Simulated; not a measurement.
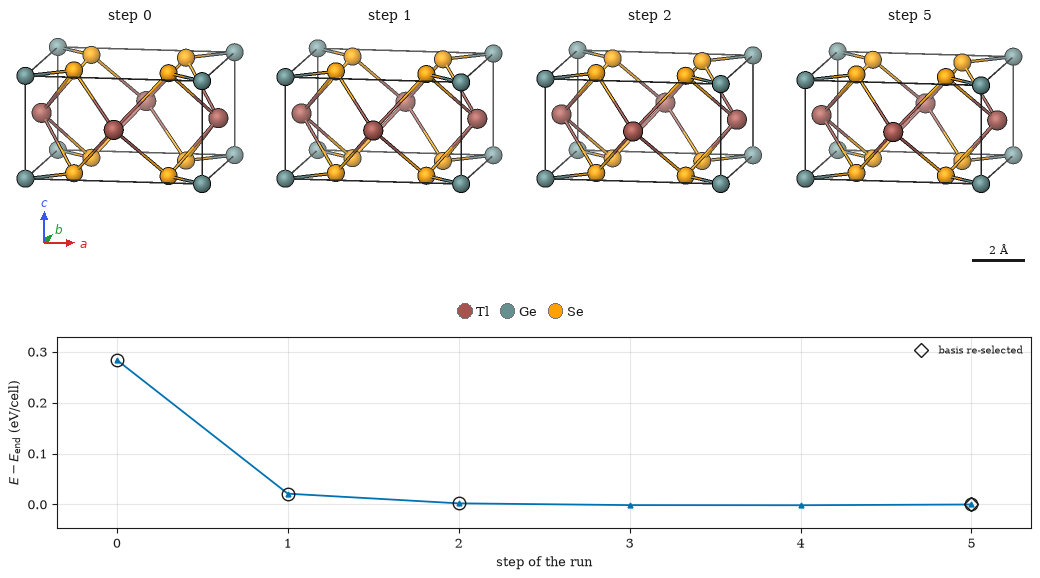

Frames of a relaxation of crystalline Tl$_{2}$GeSe$_{4}$ (built on the K2PdCl4-123 type type), marked on the history of the run. A ball-and-stick model of the cell of the calculation, seen slightly off an axis.

Theory: DFT, PBEsol, plane waves, PAW. (plane-wave cutoff 420 eV; k-point mesh 4 × 4 × 6; occupations fermi dirac; smearing width 0.03 eV; no spin polarisation; cell and atoms relaxed; force threshold 0.01 eV/Å; at most 120 steps)

Q: What happens along the run?

A: The energy falls by 0.284 eV per cell of the calculation in 4 accepted moves (5 points after the start). The largest force component goes from 0.89 to 0.0012 eV/Å. The pressure goes from 2.36 to 0.02 GPa. At 1 point the geometry stayed and the basis and grid were re-selected for the new cell (energy shift of 1.5 meV per cell of the calculation at most each time). The largest moves relative to the cell, 0.13 Å, are those of Se atoms. Ge and Tl stay in place. The volume changes by −5.3 %, with a = b 7.004 → 6.964 Å (−0.6 %), c 4.065 → 3.895 Å (−4.2 %). Some distances before and after: Ge–Se 2.300 → 2.418 Å, Se–Tl 3.208 → 3.139 Å. Bond angles that change, for instance: Tl–Se–Tl 173.7° → 178.4°, Tl–Se–Ge 93.1° → 90.8°, Tl–Se–Tl 101.0° → 103.3°. The space group stays P4/mmm (No. 123). Energy changes below include the shifts from bases selected anew. From step 0 to 1: Se atoms move most (0.10 Å), volume −2.2 %, energy −0.263 eV per cell of the calculation. From step 1 to 2: Se atoms move most (0.02 Å), volume −2.1 %, energy −19.0 meV per cell of the calculation. From step 2 to 5: volume −1.0 %, energy −2.2 meV per cell of the calculation.

```
step  E − E(0), meV/atom  largest force component, eV/Å  pressure, GPa  volume, Å³/atom                      note
   0                0.00                         0.8862           2.36           28.485                          
   1              -37.54                         0.1246           0.01           27.849                          
   2              -40.26                         0.0457           0.07           27.257                          
   3              -40.75                         0.0007          -0.04           27.074                          
   4              -40.78                         0.0013           0.02           26.981                          
   5              -40.57                         0.0012           0.02           26.981  same geometry, new basis
```

Run time: the PBEsol relaxation behind this (7 atoms in its input) took 34 s on 4 threads of Arm Neoverse V1, with a peak memory of 0.76 GiB. The command was `dft run input.yaml --threads 4 --pin off --max-ram 4608MiB --backend cpu --events-out ev --progress --plain --runs-dir out`. The host was shared, so the time is rough. The program was a development build.
